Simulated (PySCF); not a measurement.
# SnS (SMILES [S][Sn]) at B3LYP/def2-TZVP (core potential)

Aim: the energy change on altering one bond length of SnS at B3LYP/def2-TZVP (core potential), from 2 runs. 

The results are computed with PySCF 2.14.0.

8 further runs of the same task are left out: 5 that didn't finish, 3 set aside as unsound or not needed. Runs told in other sessions of the task aren't counted.

### 1 The structure to begin with

The species is SnS (2 atoms), meant as a singlet with charge 0. SMILES: `[S][Sn]`. The bond length is the measured one.

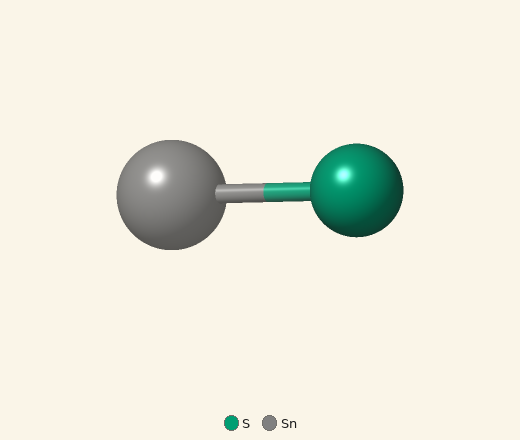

The structure, seen from a chosen angle (sulfur teal, tin grey).

### 2 The energy at B3LYP/def2-TZVP (core potential)

The input, input.py:

```python
from pyscf import gto, dft

mol = gto.M(
    atom='''
S      0.000000     0.000000     0.000000
Sn     0.000000     0.000000     4.174454
''',
    unit='bohr',
    max_memory=1860,
    charge=0,
    ecp={'Sn': 'def2-svp'},
    verbose=3,
    basis='def2-tzvp',
)

myscf = dft.RKS(mol, xc='b3lyp')
myscf.conv_tol = 1e-10
myscf.grids.level = 5
myscf.kernel()
if not myscf.converged:
    myscf = myscf.newton().run(myscf.mo_coeff, myscf.mo_occ)

energy = myscf.e_tot
print('Final energy', energy)
```

Launch:

```bash
$ OMP_NUM_THREADS=1 python input.py
```

Output:

```text
converged SCF energy = -612.642538993818
Final energy -612.6425389938175
```

Run time: 8.1 s. Hardware: 1 thread of Arm Neoverse V1, shared host; peak memory 0.4 GiB.

### 3 The distorted shape at the same level

The input, calc.py:

```python
from pyscf import gto, dft

mol = gto.Mole()
mol.atom = '''
S      0.000000     0.000000    -5.009426
Sn     0.000000     0.000000     4.174454
'''
mol.ecp = {'Sn': 'def2-svp'}
mol.charge = 0
mol.basis = 'def2-tzvp'
mol.verbose = 3
mol.unit = 'bohr'
mol.max_memory = 1860
mol.build()

mf = dft.RKS(mol)
mf.xc = 'b3lyp'
mf.grids.level = 5
mf.conv_tol = 1e-10
mf.kernel()
if not mf.converged:
    mf = mf.newton().run(mf.mo_coeff, mf.mo_occ)

etot = mf.e_tot
print(f'total energy: {etot:.8f} hartree')
```

Launch:

```bash
$ OMP_NUM_THREADS=1 python calc.py
```

Output:

```text
converged SCF energy = -612.400921160345
total energy: -612.40092116 hartree
```

It took 23 s on 1 thread of Arm Neoverse V1, shared host; peak memory 0.4 GiB.

### 4 What came out

Level: B3LYP/def2-TZVP (core potential).

```
                                                          quantity          value
                                         first shape: total energy  -612.64254 Eh
                                        first shape: dipole moment         3.36 D
                                          first shape: HOMO energy       -7.10 eV
                                          first shape: LUMO energy       -2.69 eV
                                        first shape: HOMO–LUMO gap        4.41 eV
                                     distorted shape: total energy  -612.40092 Eh
                                    distorted shape: dipole moment         8.78 D
                                      distorted shape: HOMO energy       -5.40 eV
                                      distorted shape: LUMO energy       -4.73 eV
                                    distorted shape: HOMO–LUMO gap        0.67 eV
energy change with the S1–Sn2 bond stretched from 2.209 to 4.860 Å       6.575 eV
```

**Reading.** One bond (distorted shape) is far stretched, which a spin-restricted single reference describes badly; a broken-symmetry solution may lie lower. With the S1–Sn2 bond stretched from 2.209 to 4.860 Å the energy rises by 6.57 eV (152 kcal/mol). The first shape isn't relaxed at this level, so the change isn't measured from a minimum. A restricted reference can't describe the breaking bond well at this length.
